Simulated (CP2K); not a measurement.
# A workflow on CH5ClSSn (SMILES C[S][SnH2][Cl]), part 2 of 3

CP2K 2026.2.

## Step 3: A structure relaxation at GFN1-xTB (run 2)

molecule.xyz reads:

```xyz
9

C      1.983208     1.600753     1.284641
S      1.306370     0.617110    -0.087040
Sn     0.261600    -1.244810     1.041880
Cl    -1.385500    -2.025430    -0.378050
H      1.232175     1.737938     2.055200
H      2.868947     1.121065     1.685856
H      2.245785     2.559610     0.850226
H      1.402450    -2.489260     1.338710
H     -0.520520    -0.885170     2.538610
```

gas.inp reads:

```
&GLOBAL
  PROJECT gas
  RUN_TYPE GEO_OPT
  PRINT_LEVEL LOW
&END GLOBAL

&MOTION
  &GEO_OPT
    OPTIMIZER BFGS
    MAX_ITER 100
    MAX_FORCE 4.5E-04
    RMS_FORCE 3.0E-04
  &END GEO_OPT
  &PRINT
    &TRAJECTORY
      &EACH
        GEO_OPT 1
      &END EACH
    &END TRAJECTORY
    &FORCES ON
      &EACH
        GEO_OPT 1
      &END EACH
    &END FORCES
    &RESTART OFF
    &END RESTART
    &RESTART_HISTORY OFF
    &END RESTART_HISTORY
  &END PRINT
&END MOTION

&FORCE_EVAL
  METHOD QS
  &DFT
    &QS
      METHOD XTB
      EPS_DEFAULT 1.0E-10
      &XTB
        GFN_TYPE 1
        CHECK_ATOMIC_CHARGES F
      &END XTB
    &END QS
    &POISSON
      PERIODIC NONE
      POISSON_SOLVER ANALYTIC
    &END POISSON
    &SCF
      SCF_GUESS ATOMIC
      EPS_SCF 1.0E-07
      MAX_SCF 100
      ADDED_MOS 2
      &DIAGONALIZATION
        ALGORITHM STANDARD
      &END DIAGONALIZATION
      &MIXING
        METHOD BROYDEN_MIXING
        ALPHA 0.4
        NBUFFER 8
      &END MIXING
      &SMEAR ON
        METHOD FERMI_DIRAC
        ELECTRONIC_TEMPERATURE [K] 300
      &END SMEAR
    &END SCF
    &PRINT
      &MOMENTS
        PERIODIC F
        REFERENCE COM
        MAX_MOMENT 1
      &END MOMENTS
      &MULLIKEN OFF
      &END MULLIKEN
      &HIRSHFELD OFF
      &END HIRSHFELD
    &END PRINT
  &END DFT
  &SUBSYS
    &CELL
      ABC 16.3 17 14.9
      PERIODIC NONE
    &END CELL
    &TOPOLOGY
      COORD_FILE_NAME molecule.xyz
      COORD_FILE_FORMAT XYZ
      &CENTER_COORDINATES
      &END CENTER_COORDINATES
    &END TOPOLOGY
  &END SUBSYS
&END FORCE_EVAL
```

Command:

```console
$ OMP_NUM_THREADS=1 cp2k.psmp -i gas.inp -o gas.out
```

The program printed:

```text
CP2K| version string:                                       CP2K version 2026.2
 CP2K| Input file name                                                   gas.inp

 GLOBAL| Basis set file name                                           BASIS_SET
 GLOBAL| Potential file name                                           POTENTIAL
 GLOBAL| Coordinate file name                                       molecule.xyz
 GLOBAL| Method name                                                        CP2K
 GLOBAL| Project name                                                        gas
 GLOBAL| Run type                                                        GEO_OPT
 GLOBAL| FFT library                                                       FFTW3
 GLOBAL| Diagonalization library                                       ScaLAPACK
 GLOBAL| Global print level                                                  LOW
 GLOBAL| Total number of message passing processes                             1
 GLOBAL| Number of threads for this process                                    1
 GLOBAL| CPU model name                          AMD EPYC 7R43 64-Core Processor

 GENERATE|  Preliminary Number of Bonds generated:                             0
 GENERATE|  Achieved consistency in connectivity generation.

 TOTAL NUMBERS AND MAXIMUM NUMBERS

  Total number of            - Atomic kinds:                                   5
                             - Atoms:                                          9
                             - Shell sets:                                    21
                             - Shells:                                        21
                             - Primitive Cartesian functions:                146
                             - Cartesian basis functions:                     44
                             - Spherical basis functions:                     41

  Maximum angular momentum of the orbital basis functions:                     2

 SCF PARAMETERS         Density guess:                                    ATOMIC
                        --------------------------------------------------------
                        max_scf:                                             100
                        max_scf_history:                                       0
                        max_diis:                                              4
                        --------------------------------------------------------
                        eps_scf:                                        1.00E-07
                        eps_scf_history:                                0.00E+00
                        eps_diis:                                       1.00E-01
                        eps_eigval:                                     1.00E-05
                        --------------------------------------------------------
                        level_shift [a.u.]:                             0.000000
                        added MOs                                         2    0
                        --------------------------------------------------------
                        Mixing method:                            BROYDEN_MIXING
                                                charge density mixing in g-space
                        --------------------------------------------------------
                        Smear method:                                FERMI_DIRAC
                        Electronic temperature [K]:                        300.0
                        Electronic temperature [a.u.]:                  9.50E-04
                        Accuracy threshold:                             1.00E-10
                        --------------------------------------------------------
                        No outer SCF

 BFGS| Use rational function optimization for step estimation:                NO
 BFGS| Use model Hessian for initial guess:                                  YES
 BFGS| Restart Hessian:                                                       NO
 BFGS| Trust radius:                                                       0.472

 *******************************************************************************
 ***                     STARTING GEOMETRY OPTIMIZATION                      ***
 ***                                   BFGS                                  ***
 *******************************************************************************

 Extrapolation method: initial_guess

 Number of electrons:                                                         26
 Number of occupied orbitals:                                                 13
 Number of molecular orbitals:                                                15

 Number of orbital functions:                                                 41
 Number of independent orbital functions:                                     41

 SCF WAVEFUNCTION OPTIMIZATION

  Step     Update method      Time    Convergence         Total energy    Change
  ------------------------------------------------------------------------------
     1 NoMix/Diag. 0.40E+00    0.0     0.49517244       -15.2565860476 -1.53E+01
     2 Mixing/Diag.0.40E+00    0.0     0.44438565       -15.1935874492  6.30E-02
[... 55 lines left out ...]
  DFTB3 3rd order energy:                                      -0.00025909275948
[... 11 lines left out ...]
 TB_DIPOLE| Moment [Debye]          1.55285787       0.77320114       2.14786025
[... 62 lines left out ...]
  Dispersion energy:                                           -0.00349606671237
[... 11 lines left out ...]
 TB_DIPOLE| Derivative [a.u.]       0.00000000       0.00000000       0.00000000
[... 29 lines left out ...]
 OPT| RMS gradient is converged                                               NO
[... 58 lines left out ...]
  Fermi energy:                                                -0.28288557694351
[... 25 lines left out ...]
 OPT| Convergence limit for maximum step size                       0.0030000000
[... 64 lines left out ...]
  *** SCF run converged in    30 steps ***
[... 11 lines left out ...]
  Total energy (extrapolated to T->0):                        -15.28687366220923
[... 26 lines left out ...]
 OPT| Convergence limit for RMS step size                           0.0015000000
[... 58 lines left out ...]
  Repulsive potential energy:                                   0.07677521383432
[... 11 lines left out ...]
 TB_DIPOLE| Ref. Point [Bohr]      14.56951948      14.36575102      13.30240838
[... 27 lines left out ...]
 OPT| Convergence limit for maximum gradient                        0.0004500000
[... 70 lines left out ...]
  DFTB3 3rd order energy:                                      -0.00034003987721
[... 11 lines left out ...]
 TB_DIPOLE| Moment [Debye]          1.86637427       0.97428105       2.36999448
[... 29 lines left out ...]
 OPT| Convergence limit for RMS gradient                            0.0003000000
[... 65 lines left out ...]
  Electronic entropic energy:                                  -0.00000000000000
[... 16 lines left out ...]
 OPT| Total energy [hartree]                                      -15.2870379524
[... 41 lines left out ...]
  Step     Update method      Time    Convergence         Total energy    Change
[... 38 lines left out ...]
  Total energy:                                               -15.28704902880790
[... 24 lines left out ...]
 OPT| Maximum step size is converged                                          NO
[... 62 lines left out ...]
  Core Hamiltonian energy:                                    -15.36535835771997
[... 11 lines left out ...]
 TB_DIPOLE| Dipole type                                             non-periodic
[... 25 lines left out ...]
 OPT| RMS step size is converged                                              NO
[... 53 lines left out ...]
  Electronic energy:                                            0.00553081974179
[... 11 lines left out ...]
 TB_DIPOLE| Moment [a.u.]           0.72946772       0.37886091       0.92788346
[... 27 lines left out ...]
 OPT| Maximum gradient is converged                                          YES
[... 51 lines left out ...]
  Dispersion energy:                                           -0.00350536763449
[... 11 lines left out ...]
 TB_DIPOLE| Derivative [a.u.]       0.00000000       0.00000000       0.00000000
[... 29 lines left out ...]
 OPT| RMS gradient is converged                                              YES
[... 55 lines left out ...]
  Fermi energy:                                                -0.28149305218599
[... 25 lines left out ...]
 OPT| Convergence limit for maximum step size                       0.0030000000
[... 56 lines left out ...]
  *** SCF run converged in    22 steps ***
[... 11 lines left out ...]
  Total energy (extrapolated to T->0):                        -15.28707810198414
[... 26 lines left out ...]
 OPT| Convergence limit for RMS step size                           0.0015000000
[... 63 lines left out ...]
  Repulsive potential energy:                                   0.07674901873637
[... 11 lines left out ...]
 TB_DIPOLE| Ref. Point [Bohr]      14.56924786      14.37275096      13.28185464
[... 27 lines left out ...]
 OPT| Convergence limit for maximum gradient                        0.0004500000
[... 56 lines left out ...]
  DFTB3 3rd order energy:                                      -0.00032748598386
[... 11 lines left out ...]
 TB_DIPOLE| Moment [Debye]          1.84704248       0.96404141       2.32830788
[... 29 lines left out ...]
 OPT| Convergence limit for RMS gradient                            0.0003000000
[... 55 lines left out ...]
  Electronic entropic energy:                                  -0.00000000000000
[... 16 lines left out ...]
 OPT| Total energy [hartree]                                      -15.2870886385
[... 5 lines left out ...]
 OPT| Decrease in energy                                                     YES
 OPT| Used time [s]                                                        0.066
 OPT|
 OPT| Maximum step size                                             0.0029216160
 OPT| Convergence limit for maximum step size                       0.0030000000
 OPT| Maximum step size is converged                                         YES
 OPT|
 OPT| RMS step size                                                 0.0010106311
 OPT| Convergence limit for RMS step size                           0.0015000000
 OPT| RMS step size is converged                                             YES
 OPT|
 OPT| Maximum gradient                                              0.0000980345
 OPT| Convergence limit for maximum gradient                        0.0004500000
 OPT| Maximum gradient is converged                                          YES
 OPT|
 OPT| RMS gradient                                                  0.0000400623
 OPT| Convergence limit for RMS gradient                            0.0003000000
 OPT| RMS gradient is converged                                              YES
 OPT| **************************************************************************
 OPT| Estimated peak process memory after this step [MiB]                    200

 *******************************************************************************
 ***                    GEOMETRY OPTIMIZATION COMPLETED                      ***
 *******************************************************************************

 write_final_structure: Optimization converged, writing XYZ file gladly:
  gas-FINAL-1_15.xyz

 write_final_structure: Optimization converged, writing CIF file gladly:
  gas-FINAL-1_15.cif

 write_final_structure: Done!

                    Reevaluating energy at the minimum

 Extrapolation method: ASPC

 Number of electrons:                                                         26
 Number of occupied orbitals:                                                 13
 Number of molecular orbitals:                                                15

 Number of orbital functions:                                                 41
 Number of independent orbital functions:                                     41

 SCF WAVEFUNCTION OPTIMIZATION

  Step     Update method      Time    Convergence         Total energy    Change
  ------------------------------------------------------------------------------
     1 NoMix/Diag. 0.40E+00    0.0     0.00070459       -15.2870880987 -1.53E+01
     2 Mixing/Diag.0.40E+00    0.0     0.26542099       -15.2864386598  6.49E-04
     3 Broy./Diag. 0.40E+00    0.0     0.25894944       -15.2863951623  4.35E-05
     4 Broy./Diag. 0.40E+00    0.0     0.00140827       -15.2881653362 -1.77E-03
     5 Broy./Diag. 0.40E+00    0.0     0.00505188       -15.2879515180  2.14E-04
     6 Broy./Diag. 0.40E+00    0.0     0.00232216       -15.2873718645  5.80E-04
     7 Broy./Diag. 0.40E+00    0.0     0.00011732       -15.2871434188  2.28E-04
     8 Broy./Diag. 0.40E+00    0.0     0.00035545       -15.2871152493  2.82E-05
     9 Broy./Diag. 0.40E+00    0.0     0.00001134       -15.2871027721  1.25E-05
    10 Broy./Diag. 0.40E+00    0.0     0.00010093       -15.2870963735  6.40E-06
    11 Broy./Diag. 0.40E+00    0.0     0.00001060       -15.2870891650  7.21E-06
    12 Broy./Diag. 0.40E+00    0.0     0.00002421       -15.2870881968  9.68E-07
    13 Broy./Diag. 0.40E+00    0.0     0.00000070       -15.2870884271 -2.30E-07
    14 Broy./Diag. 0.40E+00    0.0     0.00001011       -15.2870882359  1.91E-07
    15 Broy./Diag. 0.40E+00    0.0     0.00000169       -15.2870883140 -7.82E-08
    16 Broy./Diag. 0.40E+00    0.0     0.00000376       -15.2870886384 -3.24E-07
    17 Broy./Diag. 0.40E+00    0.0     0.00000267       -15.2870889577 -3.19E-07
    18 Broy./Diag. 0.40E+00    0.0     0.00000038       -15.2870886889  2.69E-07
    19 Broy./Diag. 0.40E+00    0.0     0.00000065       -15.2870886594  2.95E-08
    20 Broy./Diag. 0.40E+00    0.0     0.00000019       -15.2870886520  7.40E-09
    21 Broy./Diag. 0.40E+00    0.0     0.00000018       -15.2870886464  5.65E-09
    22 Broy./Diag. 0.40E+00    0.0     0.00000002       -15.2870886496 -3.25E-09

  *** SCF run converged in    22 steps ***

  Core Hamiltonian energy:                                    -15.36544630312928
  Repulsive potential energy:                                   0.07671468185567
  Electronic energy:                                            0.00548437902542
  DFTB3 3rd order energy:                                      -0.00032800232110
  Dispersion energy:                                           -0.00351340505877
  Correction for halogen bonding:                               0.00000000000000
  Electronic entropic energy:                                  -0.00000000000000
  Fermi energy:                                                -0.28100005204281

  Total energy:                                               -15.28708864962806
  Total energy (extrapolated to T->0):                        -15.28708864962806

 TB_DIPOLE| Dipole type                                             non-periodic
 TB_DIPOLE| Ref. Point [Bohr]      14.56860989      14.37263110      13.28288269
 TB_DIPOLE| Moment [a.u.]           0.72670312       0.37802576       0.91694356
 TB_DIPOLE| Moment [Debye]          1.84709491       0.96084554       2.33063783
 TB_DIPOLE| Derivative [a.u.]       0.00000000       0.00000000       0.00000000

 ENERGY| Total FORCE_EVAL ( QS ) energy [hartree]            -15.287088649628059

 MEMORY| Estimated peak process memory [MiB]                                 200

 -------------------------------------------------------------------------------
 -                                                                             -
 -                                T I M I N G                                  -
 -                                                                             -
 -------------------------------------------------------------------------------
 SUBROUTINE                       CALLS  ASD         SELF TIME        TOTAL TIME
                                MAXIMUM       AVERAGE  MAXIMUM  AVERAGE  MAXIMUM
 CP2K                                 1  1.0    0.008    0.008    1.320    1.320
 cp_geo_opt                           1  2.0    0.000    0.000    1.199    1.199
 geoopt_bfgs                          1  3.0    0.004    0.004    1.199    1.199
 cp_eval_at                          17  4.0    0.003    0.003    1.176    1.176
 qs_energies                         17  5.9    0.001    0.001    1.124    1.124
 qs_forces                           16  5.0    0.002    0.002    1.119    1.119
 scf_env_do_scf                      17  6.9    0.001    0.001    0.974    0.974
 scf_env_do_scf_inner_loop          475  8.0    0.022    0.022    0.972    0.972
 qs_scf_new_mos                     475  9.0    0.004    0.004    0.799    0.799
 cp_dbcsr_plus_fm_fm_t              508 10.9    0.006    0.006    0.468    0.468
 calculate_dm_sparse                492 10.0    0.003    0.003    0.457    0.457
 dbcsr_multiply_generic             578 12.0    0.019    0.019    0.385    0.385
 eigensolver                        476 10.0    0.032    0.032    0.228    0.228
 make_m2s                          1156 13.0    0.011    0.011    0.215    0.215
 cp_fm_syevd                        508 10.8    0.002    0.002    0.171    0.171
 -------------------------------------------------------------------------------

 -------------------------------------------------------------------------------
```

It took 2.5 s on 1 thread of AMD EPYC 7R43 (Zen 3), shared host; peak memory 0.19 GiB.

Steps, from the record of the run:

```csv
step,energy from the first frame kept (eV),largest force (eV/Å)
1,0.0000,0.4031
2,-0.0090,0.1554
3,-0.0132,0.0697
4,-0.0156,0.0547
5,-0.0169,0.0514
6,-0.0176,0.0380
7,-0.0179,0.0179
8,-0.0181,0.0163
9,-0.0182,0.0231
10,-0.0183,0.0176
11,-0.0185,0.0187
12,-0.0187,0.0223
13,-0.0189,0.0303
14,-0.0190,0.0198
15,-0.0190,0.0059
16,-0.0190,0.0059
```

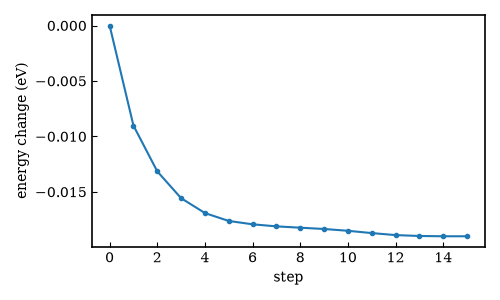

Energy along the run.

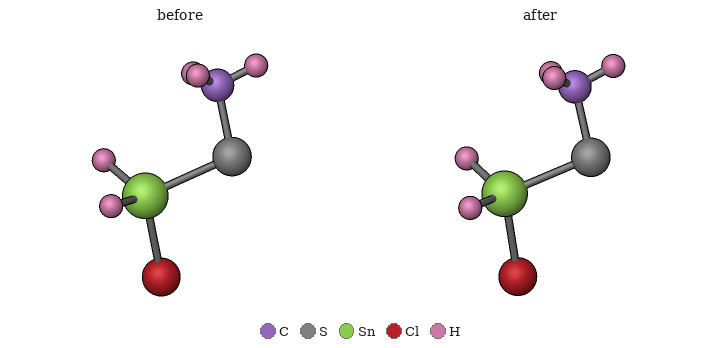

Before and after, at one scale.

After the run. Bond lengths: C1–S2 1.808 Å, S2–Sn3 2.359 Å, Sn3–Cl4 2.320 Å, C1–H5 1.087 Å, C1–H6 1.087 Å, C1–H7 1.088 Å, Sn3–H8 1.675 Å, Sn3–H9 1.676 Å. Some angles: C1–S2–Sn3 100.7°, S2–Sn3–Cl4 105.9°, S2–C1–H5 111.7°, S2–C1–H6 111.4°, S2–C1–H7 105.8°, S2–Sn3–H8 115.7°, S2–Sn3–H9 113.5°, Cl4–Sn3–H8 104.2°, Cl4–Sn3–H9 106.0°, H5–C1–H6 109.6°.

[end of part 2 of 3]
